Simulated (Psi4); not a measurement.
**CsNa (NaCs) at MP2/def2-SVPD (density fitting, core potential, density fitting for correlation, sweep point 2)**

Aim: the energy change on altering one bond length of CsNa (NaCs) at MP2/def2-SVPD (density fitting, core potential, density fitting for correlation, sweep point 2), from 2 runs. 

Program for the calculation: Psi4 1.11.

**1. The structure to begin with**

CsNa has 2 atoms, charge 0, and is taken as a singlet. As SMILES, `[Na][Cs]`. The shape is that of a PBE0-D4/def2-TZVP optimisation.

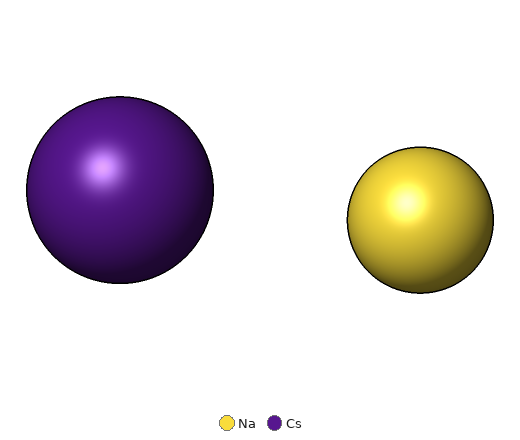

Viewed from a chosen angle; sodium yellow, caesium purple.

**2. A single-point energy at MP2/def2-SVPD (density fitting, core potential, density fitting for correlation, sweep point 2)**

File csna.in:

```
memory 1600 mb

molecule molecule1 {
  Na     0.000000     0.000000    -0.259290
  Cs     0.000000     0.000000     3.645610
  symmetry c1
}

set basis def2-SVPD
set puream true
set scf_type df
set num_frozen_docc 1

E, wfn = energy("mp2", return_wfn=True)
```

Started as:

```
$ psi4 csna.in csna.out -n 1
```

csna.out:

```text
[...]
    !!!  WARNING: ECP capability is in beta. Please check occupations closely.  !!!
[...]
  Running in c1 symmetry.
[...]
  Nuclear repulsion =   13.416103832705067
[...]
  Multiplicity = 1
[...]
  Nalpha       = 10
  Nbeta        = 10
[...]
    Number of basis functions: 45
[...]
   @DF-RHF iter   1:  -181.59048181823911   -4.94333e-01   2.95273e-03 ADIIS/DIIS
[...]
   @DF-RHF iter  10:  -181.64430415506172   -5.28644e-12   2.93768e-09 DIIS
[...]
    Orbital Energies [Eh]
    ---------------------
    Doubly Occupied:
       1A    -40.443177     2A     -2.767796     3A     -1.489877
       4A     -1.489429     5A     -1.489429     6A     -1.319865
       7A     -0.683155     8A     -0.683155     9A     -0.681492
      10A     -0.134887
[...]
  @DF-RHF Final Energy:  -181.64430415506172
   => Energetics <=
    Nuclear Repulsion Energy =             13.4161038327050672
    One-Electron Energy =                -287.7562944754564569
    Two-Electron Energy =                  92.6958864876896769
    Total Energy =                       -181.6443041550617181
[...]
 Multipole Moments:
 ------------------------------------------------------------------------------------
     Multipole            Electronic (a.u.)      Nuclear  (a.u.)        Total (a.u.)
 ------------------------------------------------------------------------------------
 L = 1.  Multiply by 2.5417464519 to convert [e a0] to [Debye]
 Dipole X            :          0.0000000            0.0000000            0.0000000
 Dipole Y            :          0.0000000            0.0000000            0.0000000
 Dipole Z            :         61.6988577          -59.4070132            2.2918445
 Magnitude           :                                                    2.2918445
[...]
```

Run time: 3.6 s. Hardware: 1 thread of Intel Xeon at 2.70GHz, shared host; peak memory 0.19 GiB.

**3. The distorted shape at the same level**

File job.inp:

```
memory 1600 mb

molecule {
  0 1
  Na     0.000000     0.000000    -1.040290
  Cs     0.000000     0.000000     3.645610
  symmetry c1
}

set basis def2-SVPD
set puream true
set scf_type df
set num_frozen_docc 1

energy_value = energy('mp2')
```

Started as:

```
$ psi4 job.inp job.out -n 1
```

job.out:

```text
[...]
    !!!  WARNING: ECP capability is in beta. Please check occupations closely.  !!!
[...]
  Running in c1 symmetry.
[...]
  Nuclear repulsion =   11.180038809263962
[...]
  Multiplicity = 1
[...]
  Nalpha       = 10
  Nbeta        = 10
[...]
    Number of basis functions: 45
[...]
   @DF-RHF iter   1:  -181.57216148517000   -5.03347e-01   3.04818e-03 ADIIS/DIIS
[...]
   @DF-RHF iter  10:  -181.64249827862881   -9.20863e-12   3.36668e-09 DIIS
[...]
    Orbital Energies [Eh]
    ---------------------
    Doubly Occupied:
       1A    -40.449195     2A     -2.771974     3A     -1.494152
       4A     -1.494152     5A     -1.493908     6A     -1.326561
       7A     -0.690085     8A     -0.690085     9A     -0.687112
      10A     -0.126919
[...]
  @DF-RHF Final Energy:  -181.64249827862881
   => Energetics <=
    Nuclear Repulsion Energy =             11.1800388092639622
    One-Electron Energy =                -283.1967904126515805
    Two-Electron Energy =                  90.3742533247587971
    Total Energy =                       -181.6424982786288069
[...]
 Multipole Moments:
 ------------------------------------------------------------------------------------
     Multipole            Electronic (a.u.)      Nuclear  (a.u.)        Total (a.u.)
 ------------------------------------------------------------------------------------
 L = 1.  Multiply by 2.5417464519 to convert [e a0] to [Debye]
 Dipole X            :         -0.0000000            0.0000000           -0.0000000
 Dipole Y            :          0.0000000            0.0000000            0.0000000
 Dipole Z            :         73.9771540          -71.2887201            2.6884339
 Magnitude           :                                                    2.6884339
[...]
```

Run time: 2.8 s. Hardware: 1 thread of Intel Xeon at 2.70GHz, shared host; peak memory 0.19 GiB.

**4. What came out**

At MP2/def2-SVPD (density fitting, core potential, density fitting for correlation, sweep point 2), 1 core orbital frozen:

| quantity | value |
| --- | --- |
| first shape: total energy | -181.70038 Eh |
| first shape: HOMO energy (Hartree–Fock orbitals) | -3.67 eV |
| first shape: LUMO energy (Hartree–Fock orbitals) | -0.10 eV |
| first shape: HOMO–LUMO gap (Hartree–Fock orbitals) | 3.57 eV |
| first shape: correlation energy (1 core orbital frozen) | -56.1 mEh |
| distorted shape: total energy | -181.69573 Eh |
| distorted shape: HOMO energy (Hartree–Fock orbitals) | -3.45 eV |
| distorted shape: LUMO energy (Hartree–Fock orbitals) | -0.23 eV |
| distorted shape: HOMO–LUMO gap (Hartree–Fock orbitals) | 3.23 eV |
| distorted shape: correlation energy (1 core orbital frozen) | -53.2 mEh |
| energy change with the Na1–Cs2 bond stretched from 3.905 to 4.686 Å | 0.126 eV |

With the Na1–Cs2 bond stretched from 3.905 to 4.686 Å the energy rises by 0.13 eV (12.2 kJ/mol). The first shape isn't relaxed at this level, so the change isn't measured from a minimum.
